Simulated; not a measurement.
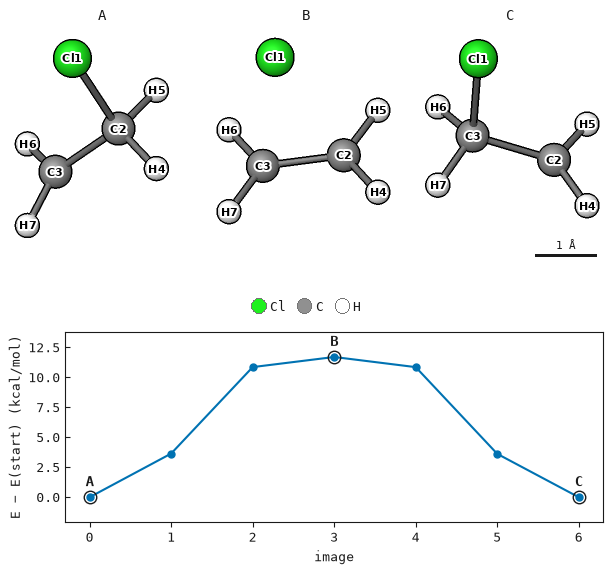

A search for the minimum-energy path of C2H4Cl (multiplicity 2) by the nudged elastic band. Images are numbered from 0 (start) to 6 (end). Frames A to C are images 0, 3, 6. The picture is a ball-and-stick view, seen from a free direction.

Level of theory: UKS PBE0-D4/def2-SVP. Set-up: 5 movable images; climbing image.

**What happens along the path, and what is the barrier?**

The barrier is about 11.7 kcal/mol in both directions, with image 3 at the top; the ends have the same energy. Breaking: Cl1–C2 (1.83 → 2.59 at the top → 2.71 Å). Forming: Cl1–C3 (2.71 → 2.59 at the top → 1.83 Å). The band converged in 8 iterations. The largest component of the band force went from 3.2 to 0.036 eV/Å. The climbing image converged on the top of the path. Its curvatures weren't checked. The largest force component is 0.38 eV/Å at the start and 0.38 eV/Å at the end; unless such forces sit on atoms held in place, that end is no minimum, and the barrier measured from it can be far off.

The run took of the order of 2.2 core-minutes on a shared host.
